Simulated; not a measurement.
# VAs: a trial structure relaxed

Aim: relax VAs from this start, caesium chloride type (Pm-3m, No. 221), and see where it ends.

Computed with an electronic-structure code (DFT PBE, scalar-relativistic, plane waves, PAW, unless a step's input says otherwise).

### 1 The starting structure

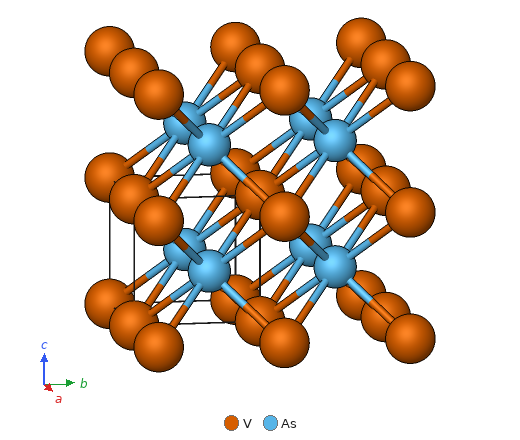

The starting structure, seen slightly off an axis (vanadium orange, arsenic blue). 2×2×2 cells are drawn. Atoms on the faces are drawn again on the opposite ones.

Structure file:

```
CELL_PARAMETERS angstrom
3.13549 0.00000 0.00000
0.00000 3.13549 0.00000
0.00000 0.00000 3.13549
ATOMIC_POSITIONS crystal
V 0.00000 0.00000 0.00000
As 0.50000 0.50000 0.50000
```

### 2 Probe: one point on a coarse mesh

input.yaml reads:

```yaml
crystal:
  lattice:
    - [3.1354928322, 0.0, 0.0]
    - [0.0, 3.1354928322, 0.0]
    - [0.0, 0.0, 3.1354928322]
  atoms:
    - { symbol: V, position: [0.0, 0.0, 0.0], spin: 2.0 }
    - { symbol: As, position: [0.5, 0.5, 0.5] }
basis:
  ecutwfc: 420
kpoints:
  mp_grid: { grid: [6, 6, 6] }
hamiltonian:
  xc: pbe
scf:
  occupations: { method: gaussian, width: 0.1 }
  lower_state_search: "off"
output:
  forces: true
  stress: true
  eigenvalues: true
  populations: true
magnetization:
  spin_polarized: true
```

Command:

```bash
dft run input.yaml --threads 1 --pin off --max-ram 2560MiB --backend cpu --events-out ev --progress --plain --runs-dir out
```

What it wrote, cut to the lines that bear on the results:

```text
[...]
SCF converged after 26 iterations
Magnetization: 0.2064 μB (14.1032 up, 13.8968 down)
Absolute magnetization: 0.2585 μB (∫|ρ↑−ρ↓|, with the PAW one-centre terms)
Spin contamination: 0.0012 ħ² per cell (⟨S²⟩ above its minimum at these occupations)
Per-site moments (μB) at R_I (Å): [(0.2035378396895318, 1.1201092840035527), (-0.023241875639769014, 1.1201092840035527)]
Free energy (F): -7768.867896 eV
[...]
E sigma→0 (E₀):  -7768.860303 eV
Entropy (-TS):   -0.015187 eV (-7.594 meV/atom)
Fermi energy:    15.500573 eV
[...]
--- Forces (eV/Å), atoms counted from 1 ---
  atom   1  V     -0.00000000    -0.00000000     0.00000000
  atom   2  As     0.00000000    -0.00000000    -0.00000000
[...]
--- Stress (GPa, compression-positive) ---
       -8.025560       0.000000       0.000000
        0.000000      -8.025560       0.000000
        0.000000      -0.000000      -8.025560
  P = ⅓ Tr σ = -8.0256 GPa (-80.256 kbar)
--- Band table (eV; the first three rows and the last of 40) ---
  k-point 0 ↑: bands = ["-49.0403", "-22.8433", "-22.8433", "-22.8433", "-20.1869", "-20.1869", "-20.1721", "-20.1721", "-20.1721", "1.6365", "13.5857", "13.5857", "16.1358", "16.1358", "16.1358", "16.2048", "16.2048", "16.2048", "20.9986"]
[...]
--- Löwdin populations: 2 sites ---
  site symbol       q [e]    m [muB]
     0      V     12.5093     0.2416
     1     As     15.3492    -0.0422
  spilling = 0.005052 (of n_electrons = 28.000000)
```

Wall time 4.2 s (1 thread of Arm Neoverse V1, shared host); peak memory 0.29 GiB.

Per atom:

| atom | moment in the atom's sphere (μB) | Löwdin electrons |
| --- | --- | --- |
| V1 | 0.20 | 12.51 |
| As2 | -0.02 | 15.35 |

Read-out: pressure -8.0 GPa, largest force 0.00 eV/Å, gap on this mesh none (metal). Stress or forces are large, so a loose relaxation on a coarse mesh comes first.

### 3 Coarse relaxation

input.yaml: that of step 2 with these lines changed.

```diff
@@ -6,3 +6,3 @@
   atoms:
-    - { symbol: V, position: [0.0, 0.0, 0.0], spin: 2.0 }
+    - { symbol: V, position: [0.0, 0.0, 0.0], spin: 0.22 }
     - { symbol: As, position: [0.5, 0.5, 0.5] }
@@ -24 +24,6 @@
   spin_polarized: true
+relax:
+  adjacent_minimum: "off"
+  f_tol: 0.04
+  max_steps: 70
+  cell: { stress_tol: 0.4 }
```

Command:

```bash
dft run input.yaml --threads 1 --pin off --max-ram 2560MiB --backend cpu --events-out ev --progress --plain --runs-dir out
```

What it wrote:

```text
Warning: RAYON_NUM_THREADS=1 ignored (pool sized by the plan → 1); use --threads N
Engine: dft, aarch64-unknown-linux-gnu
Pseudopotentials: kind: paw
Pseudopotential: V, paw, valence charge 13, recommended cutoff 420 eV (normal), V.paw
Pseudopotential: As, paw, valence charge 15, recommended cutoff 420 eV (normal), As.paw
Functional definition: PBE
  parameter kappa = 0.804
  parameter beta = 0.06672455060314922
  exchange = pbe_x(kappa = kappa, mu = beta*pi^2/3)
  correlation = pbe_c(beta = beta)
Crystal: 2 atoms, lattice volume = 30.826 Å³
Basis set: ecut = 420 eV, 619 PW (Γ), exchange–correlation on 48×48×48 points (8 copies of the dense FFT grid, shifted against one another)
Bands: 19, of which v1, the nominal top of the filled ones, is band 14 counted from 1 (13 counted from 0)
Symmetry: 48 space group operations
Space group: Pm-3m (ITA 221), of the structure as read, at distance tolerance 3.1e-5 Å
Magnetic group: BNS 221.92 (UNI 1594), of the structure as read, at distance tolerance 3.1e-5 Å
k-points: 20 of 216
Non-local potential: V, projectors of the file, l = 0: 3, l = 1: 2, l = 2: 3, l = 3: 1
Non-local potential: As, projectors of the file, l = 0: 2, l = 1: 2, l = 2: 3, l = 3: 1
PAW form: soft (Blöchl's): semilocal exchange-correlation on the pseudo side does not see the compensation charge
PAW one-centre angular grid: V, 590 points (default); XC on 64 Gauss nodes
PAW one-centre angular grid: As, 590 points (default); XC on 64 Gauss nodes
Initial density: superposition of atomic densities (chi_scale 0.1, normalization cell)
Starting moments: Σ|m| = 0.22 μB on 1 of 2 sites
Initial wavefunctions: pseudopotential atomic-orbital guess
Functional: x = pbe(κ = 0.804, μ = 0.2195149727645171), c = pbe(β = 0.06672455060314922)
iter 1 solved again at ethr=9.59e-4 eV; its pass at ethr=3.10e-3 eV (dr2=2.69e-1 eV) is discarded
SCF iter   1: F=—  HF=-7768.926790 eV  |F-HF|=—  |Δ(HF+E_count)|=         —  Δρ=1.93e-2 (↑1.93e-2 ↓1.39e-2)  dr2=2.69e-1  dr2_m=4.07e-3  M=0.169 μB ∫|m|=0.196 μB  β_m=0.30  ethr=9.59e-4  ⟨swp⟩=1.0  Hψ=4106  notcnv=0
preconditioner: auto → none  [insulator: Δε(μ)=0.122 eV  Ē_g=7.244 eV  σ=0.100 eV  W_gap=0.54  n_scr=6 (ndim 8)  ℏωp=21.1 eV  f_vac=0.000  D(μ)=2.84/eV (n_scr^D=32)  ε∞_Penn≈9.5]
SCF iter   2: F=—  HF=-7768.889227 eV  |F-HF|=—  |Δ(HF+E_count)|=   3.76e-2  Δρ=1.09e-2 (↑9.74e-3 ↓1.09e-2)  dr2=1.60e-1  dr2_m=7.17e-4  M=0.190 μB ∫|m|=0.222 μB  β_m=1.00  ethr=9.59e-4  ⟨swp⟩=2.3  Hψ=1265  notcnv=0
SCF iter   3: F=—  HF=-7768.870169 eV  |F-HF|=—  |Δ(HF+E_count)|=   1.91e-2  Δρ=6.00e-3 (↑6.00e-3 ↓5.83e-3)  dr2=2.85e-2  dr2_m=2.46e-5  M=0.189 μB ∫|m|=0.231 μB  β_m=1.00  ethr=5.71e-4  ⟨swp⟩=2.0  Hψ=1197  notcnv=0  defer=7
SCF iter   4: F=—  HF=-7768.866997 eV  |F-HF|=—  |Δ(HF+E_count)|=   3.17e-3  Δρ=2.07e-3 (↑2.07e-3 ↓1.89e-3)  dr2=1.43e-3  dr2_m=6.50e-5  M=0.195 μB ∫|m|=0.241 μB  β_m=1.00  ethr=1.02e-4  ⟨swp⟩=2.8  Hψ=1461  notcnv=0  defer=12
SCF iter   5: F=—  HF=-7768.867932 eV  |F-HF|=—  |Δ(HF+E_count)|=   9.36e-4  Δρ=3.68e-4 (↑1.52e-4 ↓3.68e-4)  dr2=4.80e-5  dr2_m=1.06e-5  M=0.198 μB ∫|m|=0.247 μB  β_m=1.00  ethr=5.10e-6  ⟨swp⟩=2.0  Hψ=1363  notcnv=0  defer=12
SCF iter   6: F=—  HF=-7768.867861 eV  |F-HF|=—  |Δ(HF+E_count)|=   7.11e-5  Δρ=1.48e-4 (↑1.48e-4 ↓1.30e-4)  dr2=4.56e-6  dr2_m=4.00e-6  M=0.200 μB ∫|m|=0.250 μB  β_m=0.30  ethr=1.72e-7  ⟨swp⟩=2.1  Hψ=1151  notcnv=0  defer=12
Mixer restart at iter 6: flushing history
spin-set hold released at iteration 6 (site moments contracting): the magnetisation degrees of freedom join the quasi-Newton model from the next iteration; the mixer history was flushed
SCF iter   7: F=—  HF=-7768.867868 eV  |F-HF|=—  |Δ(HF+E_count)|=   6.63e-6  Δρ=1.47e-4 (↑1.47e-4 ↓1.19e-4)  dr2=3.28e-6  dr2_m=4.21e-6  M=0.201 μB ∫|m|=0.250 μB  β_m=0.56  ethr=1.63e-8  ⟨swp⟩=2.0  Hψ=1126  notcnv=0  defer=12
SCF iter   8: F=—  HF=-7768.867889 eV  |F-HF|=—  |Δ(HF+E_count)|=   2.14e-5  Δρ=1.32e-4 (↑1.32e-4 ↓9.75e-5)  dr2=5.54e-7  dr2_m=3.69e-6  M=0.202 μB ∫|m|=0.253 μB  β_m=0.71  ethr=1.17e-8  ⟨swp⟩=2.0  Hψ=1210  notcnv=0  defer=12
SCF iter   9: F=—  HF=-7768.867896 eV  |F-HF|=—  |Δ(HF+E_count)|=   6.30e-6  Δρ=1.62e-4 (↑2.72e-5 ↓1.62e-4)  dr2=1.19e-5  dr2_m=1.81e-6  M=0.204 μB ∫|m|=0.255 μB  β_m=0.71  ethr=3.57e-10  ⟨swp⟩=5.9  Hψ=3287  notcnv=0
SCF iter  10: F=—  HF=-7768.867898 eV  |F-HF|=—  |Δ(HF+E_count)|=   1.94e-6  Δρ=1.92e-4 (↑1.92e-4 ↓4.02e-5)  dr2=1.93e-5  dr2_m=1.85e-6  M=0.204 μB ∫|m|=0.256 μB  β_m=0.59  ethr=1.98e-9  ⟨swp⟩=2.5  Hψ=1361  notcnv=0
SCF iter  11: F=—  HF=-7768.867896 eV  |F-HF|=—  |Δ(HF+E_count)|=   1.24e-6  Δρ=3.53e-5 (↑3.53e-5 ↓9.56e-6)  dr2=4.00e-7  dr2_m=1.32e-7  M=0.206 μB ∫|m|=0.259 μB  β_m=0.67  ethr=1.98e-9  ⟨swp⟩=2.2  Hψ=1337  notcnv=0
iter 12 did not close the SCF: its close was put off for a magnetic moment that had not settled (scf_convergence_deferred on its scf_iter line)
SCF iter  12: F=-7768.867896 eV  HF=-7768.867896 eV  |F-HF|=3.64e-10  |Δ(HF+E_count)|=   4.45e-8  Δρ=8.92e-6 (↑8.92e-6 ↓3.95e-6)  dr2=1.75e-8  dr2_m=9.43e-9  M=0.207 μB ∫|m|=0.260 μB  β_m=0.81  ethr=3.57e-10  ⟨swp⟩=2.3  Hψ=2420  notcnv=0
iter 13 did not close the SCF: its close was put off for a magnetic moment that had not settled (scf_convergence_deferred on its scf_iter line)
SCF iter  13: F=-7768.867896 eV  HF=-7768.867896 eV  |F-HF|=2.35e-10  |Δ(HF+E_count)|=   2.04e-8  Δρ=1.19e-6 (↑1.19e-6 ↓6.73e-7)  dr2=1.07e-10  dr2_m=2.18e-10  M=0.206 μB ∫|m|=0.260 μB  β_m=0.90  ethr=6.26e-11  ⟨swp⟩=1.7  Hψ=2235  notcnv=0
SCF iter  14: F=-7768.867896 eV  HF=-7768.867896 eV  |F-HF|=3.64e-12  |Δ(HF+E_count)|=  4.88e-10  Δρ=9.87e-8 (↑9.87e-8 ↓5.88e-8)  dr2=3.91e-13  dr2_m=1.71e-12  M=0.206 μB ∫|m|=0.260 μB  ethr=1.00e-12  ⟨swp⟩=1.0  Hψ=2235  notcnv=0
SCF 1 converged in 14 iterations: F = -7768.867896 eV  dr2 = 3.91e-13
relax step   1: F+E_penalty+E_count = -7768.86789633 eV  Δ(F+E_penalty+E_count) = +0.000e0 eV  max|allowed force component| = 2.975e-30 eV/Å  Δτ_max = 0.0000 Å  P = -8.026 GPa  Ω = 30.826 Å³  (14 SCF iters, dr2 threshold 1.00e-7 eV, accepted)
[... 20 lines left out ...]
relax step   2: F+E_penalty+E_count = -7768.90644566 eV  Δ(F+E_penalty+E_count) = -3.855e-2 eV  max|allowed force component| = 3.657e-31 eV/Å  Δτ_max = 0.0000 Å  P = +4.464 GPa  Ω = 28.185 Å³  energy of the carried Pulay correction = +7.264e-4 eV  (10 SCF iters, dr2 threshold 2.00e-7 eV, accepted)
[... 15 lines left out ...]
relax step   3: F+E_penalty+E_count = -7768.91695664 eV  Δ(F+E_penalty+E_count) = -1.051e-2 eV  max|allowed force component| = 4.026e-31 eV/Å  Δτ_max = 0.0000 Å  P = -0.453 GPa  Ω = 29.075 Å³  energy of the carried Pulay correction = +4.743e-4 eV  (9 SCF iters, dr2 threshold 2.00e-7 eV, accepted)
[... 16 lines left out ...]
relax step   4: F+E_penalty+E_count = -7768.91710567 eV  Δ(F+E_penalty+E_count) = -1.490e-4 eV  max|allowed force component| = 2.136e-31 eV/Å  Δτ_max = 0.0000 Å  P = -0.022 GPa  Ω = 28.991 Å³  energy of the carried Pulay correction = +4.979e-4 eV  (8 SCF iters, dr2 threshold 2.00e-7 eV, accepted)
[... 9 lines left out ...]
relax step   5: F+E_penalty+E_count = -7768.91655367 eV  Δ(F+E_penalty+E_count) = +5.520e-4 eV  max|allowed force component| = 8.546e-31 eV/Å  Δτ_max = 0.0000 Å  P = -0.012 GPa  Ω = 28.991 Å³  stress off target by 1.19e-2 GPa  SCF on the basis re-selected at this cell (its energy is not comparable with the rows above)  (5 SCF iters)
basis re-selected at this cell: Δ(F+E_penalty+E_count) = +5.520e-4 eV, ΔP = +0.010 GPa vs the last step (what re-selecting the basis moved, of the pressure what is left beyond the Pulay correction that the steps carried, after the strain that the cell walked since its last selection, with what the two solves' SCF thresholds leave and, on support functions, any second-order correction that the steps lacked; it is no measure of the basis error at this ecutwfc). This SCF's stress stands 1.19e-2 GPa from its target on what of the cell is left free (relax.cell.stress_tol is 4.00e-1 GPa) and its largest allowed force component is 8.55e-31 eV/Å (relax.f_tol is 4.00e-2 eV/Å): within both
SCF converged after 5 iterations
Magnetization: 0.1791 μB (14.0896 up, 13.9104 down)
Absolute magnetization: 0.2175 μB (∫|ρ↑−ρ↓|, with the PAW one-centre terms)
Spin contamination: 0.0007 ħ² per cell (⟨S²⟩ above its minimum at these occupations)
Per-site moments (μB) at R_I (Å): [(0.1698140318353713, 1.097424998886728), (-0.017034815980804197, 1.097424998886728)]
Free energy (F): -7768.916554 eV
Harris-Foulkes:  -7768.916554 eV  (|F-HF|=3.39e-10)
Internal energy: -7768.901998 eV  (E = F + TS)
E sigma→0 (E₀):  -7768.909276 eV
Entropy (-TS):   -0.014555 eV (-7.278 meV/atom)
Fermi energy:    16.691748 eV
--- Per-component energies (eV) ---
  E_band       = -293.945301
  E_kinetic    = 441.982789
  E_local      = -2159.413501  (includes V_loc(G=0)·N_el)
  E_nonlocal   = -714.335515
  E_hartree    = 1176.119965
  E_xc         = -210.850083
  E_vxc        = -246.317768  (∫ρ·V_xc dr)
  E_paw        = -2949.394673  (= ΣΔE_a)
  E_vpaw       = 31.898859  (= ΣTr[D̂ρ^β])
  E_aug_tail   = 0.000267  (compensation charges beyond the density's cutoff)
  E_ewald      = -3353.011248
  E_smearing   = -0.014555  (= −TS)
  E_closure    = -0.000000  (closes the sum)
  Σ components = -7768.916554   (vs F -7768.916554, Δ=0.00e0)
--- Forces (eV/Å), atoms counted from 1 ---
  atom   1  V      0.00000000     0.00000000    -0.00000000
  atom   2  As    -0.00000000     0.00000000     0.00000000
  max |Σ_I F_I| component: 1.84e-30 eV/Å
--- Stress (GPa, compression-positive) ---
       -0.011918      -0.000000      -0.000000
       -0.000000      -0.011918      -0.000000
       -0.000000      -0.000000      -0.011918
  P = ⅓ Tr σ = -0.0119 GPa (-0.119 kbar)
--- Band table (eV; the first three rows and the last of 40) ---
  k-point 0 ↑: bands = ["-47.7645", "-21.5680", "-21.5680", "-21.5680", "-19.0542", "-19.0542", "-19.0346", "-19.0346", "-19.0346", "2.3711", "14.5810", "14.5810", "17.4094", "17.4094", "17.4094", "17.4846", "17.4846", "17.4846", "23.0030"]
  k-point 1 ↑: bands = ["-47.7615", "-21.6042", "-21.5663", "-21.5663", "-19.0539", "-19.0467", "-19.0345", "-19.0345", "-19.0343", "2.7706", "13.3430", "14.7439", "16.1661", "16.1661", "17.0151", "17.5181", "19.0727", "19.0727", "23.9685"]
  k-point 2 ↑: bands = ["-47.7554", "-21.6761", "-21.5628", "-21.5628", "-19.0532", "-19.0344", "-19.0344", "-19.0338", "-19.0318", "3.8300", "10.5963", "15.1055", "15.3274", "15.3274", "17.5862", "17.7963", "20.9238", "20.9238", "24.3789"]
  k-point 19 ↓: bands = ["-47.5578", "-21.5130", "-21.5130", "-21.5130", "-19.0383", "-19.0383", "-19.0383", "-19.0145", "-19.0145", "8.4244", "11.2045", "11.2045", "11.2045", "18.5614", "18.5614", "19.5180", "19.5180", "19.5180", "21.0235"]
--- Relaxed structure (4 steps of the walk, 4 accepted, 1 SCFs on fresh bases) ---
  F+E_penalty+E_count = -7768.91655367 eV   max|allowed force component| = 8.546e-31 eV/Å   (the final SCF, on the basis selected at the relaxed cell)
  cell:  # Å, volume = 28.9908 Å³
    - [3.0719933019281314, -2.407412430484045e-35, 4.49383653690355e-34]
    - [-2.1265476469275726e-34, 3.0719933019281314, 1.925929944387236e-34]
    - [1.925929944387236e-34, 1.925929944387236e-34, 3.0719933019281314]
  atoms:
    - { symbol: V, position: [3.838969755825529e-36, -7.677939511649458e-36, 2.5593131705491402e-36] }
    - { symbol: As, position: [0.5, 0.5, 0.5] }
--- Löwdin populations: 2 sites ---
  site symbol       q [e]    m [muB]
     0      V     12.5495     0.2044
     1     As     15.3068    -0.0324
  spilling = 0.005130 (of n_electrons = 28.000000)
```

It took 11 s on 1 thread of Arm Neoverse V1, shared host; peak memory 0.3 GiB.

Relaxation path:

```
step  energy from step 1 (eV/cell)  largest force component (eV/Å)  pressure (GPa)  volume (Å³)
   1                        0.0000                          0.0000           -8.03        30.83
   2                       -0.0386                          0.0000            4.46        28.18
   3                       -0.0491                          0.0000           -0.45        29.08
   4                       -0.0492                          0.0000           -0.02        28.99
   5                       -0.0487                          0.0000           -0.01        28.99
```

Step 1 is the start. Step 5 repeats the geometry before it on a plane-wave basis chosen anew for that cell, so its energy is not comparable with the rows above.

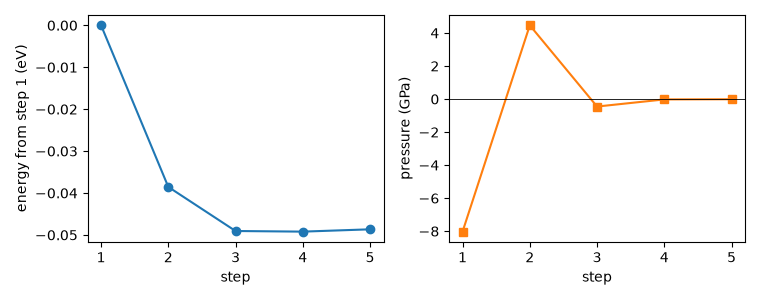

Energy and pressure along the relaxation.

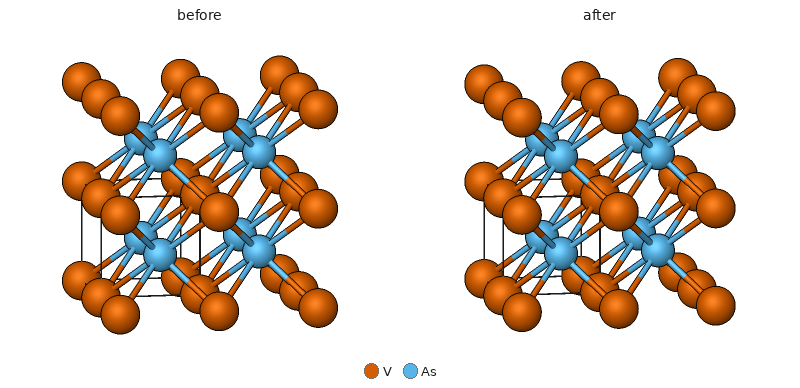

The structure before (left) and after (right) the relaxation, drawn at the same scale. The change is too small to see at this scale.

|  | before | after | change |
| --- | --- | --- | --- |
| a (Å) | 3.135 | 3.072 | -2.0 % |
| b (Å) | 3.135 | 3.072 | -2.0 % |
| c (Å) | 3.135 | 3.072 | -2.0 % |
| volume (Å³/atom) | 15.41 | 14.50 | -6.0 % |
| shortest distance (Å) | 2.715 | 2.660 | -2.0 % |
| space group (0.01 Å) | Pm-3m | Pm-3m | same |

Forces and stress were held to the start's 48 operations: a distortion of lower symmetry was not tested.

Per atom:

| atom | moment in the atom's sphere (μB) | Löwdin electrons |
| --- | --- | --- |
| V1 | 0.17 | 12.55 |
| As2 | -0.02 | 15.31 |

### 4 The relaxation

input.yaml reads:

```yaml
crystal:
  lattice:
    - [3.0719933019, 0.0, 0.0]
    - [0.0, 3.0719933019, 0.0]
    - [0.0, 0.0, 3.0719933019]
  atoms:
    - { symbol: V, position: [0.0, 0.0, 0.0], spin: 0.19 }
    - { symbol: As, position: [0.5, 0.5, 0.5] }
basis:
  ecutwfc: 420
kpoints:
  mp_grid: { grid: [18, 18, 18] }
hamiltonian:
  xc: pbe
scf:
  occupations: { method: gaussian, width: 0.1 }
output:
  forces: true
  stress: true
  eigenvalues: true
  populations: true
magnetization:
  spin_polarized: true
relax:
  adjacent_minimum: "off"
  f_tol: 0.01
  max_steps: 80
  cell: { stress_tol: 0.05 }
```

Command:

```bash
dft run input.yaml --threads 1 --pin off --max-ram 2560MiB --backend cpu --events-out ev --progress --plain --runs-dir out
```

What it wrote, cut to the lines that bear on the results:

```text
Warning: RAYON_NUM_THREADS=1 ignored (pool sized by the plan → 1); use --threads N
[...]
[... 4 set-up lines as earlier in the session ...]
[...]
Crystal: 2 atoms, lattice volume = 28.991 Å³
Basis set: ecut = 420 eV, 587 PW (Γ), exchange–correlation on 48×48×48 points (8 copies of the dense FFT grid, shifted against one another)
Bands: 19, of which v1, the nominal top of the filled ones, is band 14 counted from 1 (13 counted from 0)
[... 2 set-up lines as earlier in the session ...]
Magnetic group: BNS 221.92 (UNI 1594), of the structure as read, at distance tolerance 3.1e-5 Å
k-points: 220 of 5832
[...]
Starting moments: Σ|m| = 0.19 μB on 1 of 2 sites
[...]
WARN: the starting moments were not kept: the SCF closed with an absolute magnetisation of 2.2e-5 μB, where they sum to 0.19 μB in size (1 site). That is at most 0.1 of that sum. Measured as dr2_m measures the in/out step, that magnetisation stands 2.6e-10 eV from none, at or under the [...]
       -0.000000      -0.000839       0.000000
        0.000000       0.000000      -0.000839
  P = ⅓ Tr σ = -0.0008 GPa (-0.008 kbar)
--- Band table (eV; the first three rows and the last of 440) ---
  k-point 0 ↑: bands = ["-47.6049", "-21.4078", "-21.4078", "-21.4078", "-19.0199", "-19.0199", "-18.9995", "-18.9995", "-18.9995", "2.4074", "14.6936", "14.6936", "17.4797", "17.4797", "17.4797", "17.6544", "17.6544", "17.6544", "23.1550"]
[...]
--- Relaxed structure (3 steps of the walk, 3 accepted, 1 SCFs on fresh bases) ---
  F+E_penalty+E_count = -7768.95038930 eV   max|allowed force component| = 1.726e-31 eV/Å   (the final SCF, on the basis selected at the relaxed cell)
  cell:  # Å, volume = 28.8810 Å³
    - [3.0681075486550227, 0.0, 0.0]
    - [-1.6049416203226967e-35, 3.0681075486550227, -8.024708101613482e-36]
    - [3.209883240645393e-35, -8.024708101613482e-36, 3.0681075486550227]
  atoms:
    - { symbol: V, position: [8.163173012750042e-37, -3.367308867774445e-37, -4.0815865064841596e-38] }
    - { symbol: As, position: [0.5, 0.5, 0.5] }
--- Löwdin populations: 2 sites ---
  site symbol       q [e]    m [muB]
     0      V     12.5623    -0.0000
     1     As     15.2895     0.0000
  spilling = 0.005292 (of n_electrons = 28.000000)
```

Wall time 73 s (1 thread of Arm Neoverse V1, shared host); peak memory 0.5 GiB.

The steps of the relaxation:

```csv
step,E - E(step 1) (eV/cell),largest force component (eV/Å),pressure (GPa),volume (Å³)
1,0.0000,0.0000,-0.57,28.99
2,-0.0002,0.0000,0.15,28.85
3,-0.0002,0.0000,0.00,28.88
4,-0.0002,0.0000,0.00,28.88
```

Step 1 is the start. Step 4 repeats the geometry before it on a plane-wave basis chosen anew for that cell, so its energy is not comparable with the rows above.

|  | before | after | change |
| --- | --- | --- | --- |
| a (Å) | 3.072 | 3.068 | -0.1 % |
| b (Å) | 3.072 | 3.068 | -0.1 % |
| c (Å) | 3.072 | 3.068 | -0.1 % |
| volume (Å³/atom) | 14.50 | 14.44 | -0.4 % |
| shortest distance (Å) | 2.660 | 2.657 | -0.1 % |
| space group (0.01 Å) | Pm-3m | Pm-3m | same |

Forces and stress were held to the start's 48 operations: a distortion of lower symmetry was not tested.

Site by site:

| atom | Löwdin electrons |
| --- | --- |
| V1 | 12.56 |
| As2 | 15.29 |

### 5 Results

Formation energies count from the elements, computed with the same settings in runs not shown here.

```
                          quantity                                                                      value
                              cell  a = 3.068 Å, b = 3.068 Å, c = 3.068 Å, α = 90.00°, β = 90.00°, γ = 90.00°
                       space group                                                            Pm-3m (No. 221)
                            volume                                                              14.44 Å³/atom
                   gap on the mesh                                                               none (metal)
formation energy from the elements                                                             -0.199 eV/atom
```

In words: The space group stayed Pm-3m, and the volume went from 15.41 to 14.44 Å³/atom. With -0.20 eV/atom it lies under the elements, which doesn't yet make it stable against other compounds of them.
